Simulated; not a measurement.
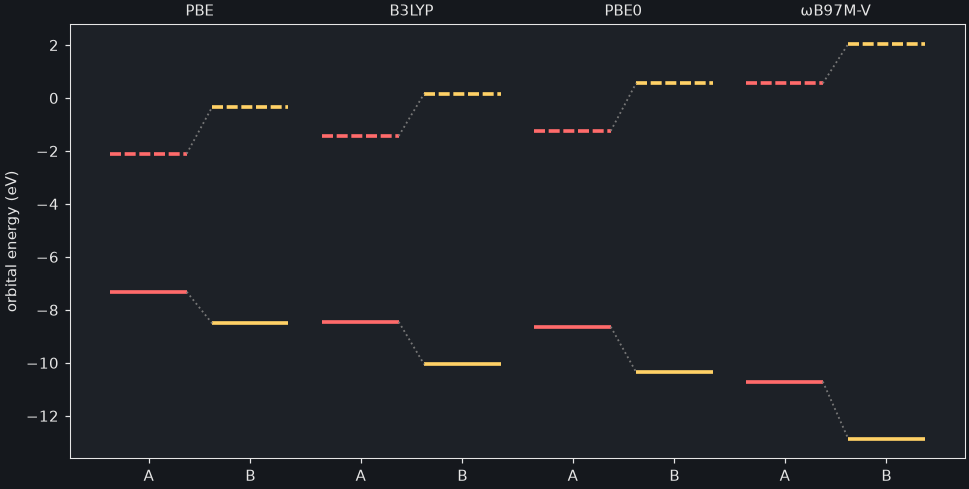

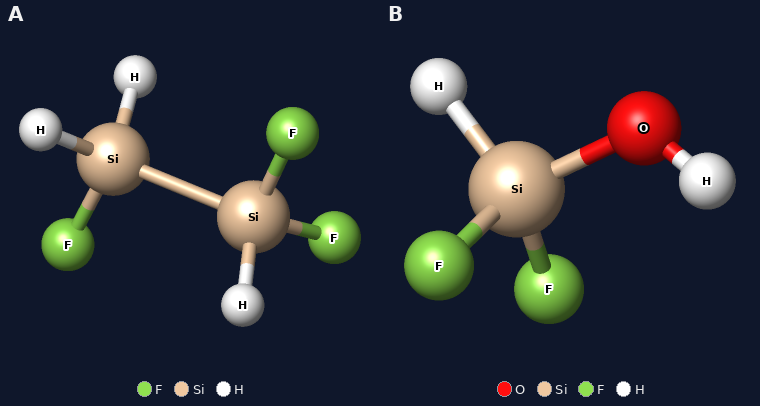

One change: A, Si₂H₃F₃ (SMILES F[SiH2][SiH](F)F), becomes B, SiH₂OF₂ (SMILES O[SiH](F)F). SiH₂F (bound through Si) on Si is replaced by OH. HOMO (solid) and LUMO (dashed) computed in def2-TZVPP at PBE0-D4/def2-TZVP geometries, both minima by their frequencies, gas phase. Empty levels above zero depend strongly on the basis.

### What does the change do to HOMO and LUMO?

PBE: the HOMO falls by 1.19 eV, the LUMO rises by 1.76 eV, and the separation goes from 5.22 to 8.17 eV. B3LYP: the HOMO falls by 1.61 eV, the LUMO rises by 1.60 eV, and the separation goes from 7.02 to 10.22 eV. PBE0: the HOMO falls by 1.72 eV, the LUMO rises by 1.81 eV, and the separation goes from 7.40 to 10.92 eV. ωB97M-V: the HOMO falls by 2.16 eV, the LUMO rises by 1.49 eV, and the separation goes from 11.26 to 14.91 eV.

### Do the functionals agree on the effect?

They agree on the direction for both levels; the HOMO shift lies between −2.16 and −1.19 eV and the LUMO shift between 1.49 and 1.81 eV, while the separations themselves differ by up to 6.7 eV between functionals.

Note: one conformer of each flexible molecule.
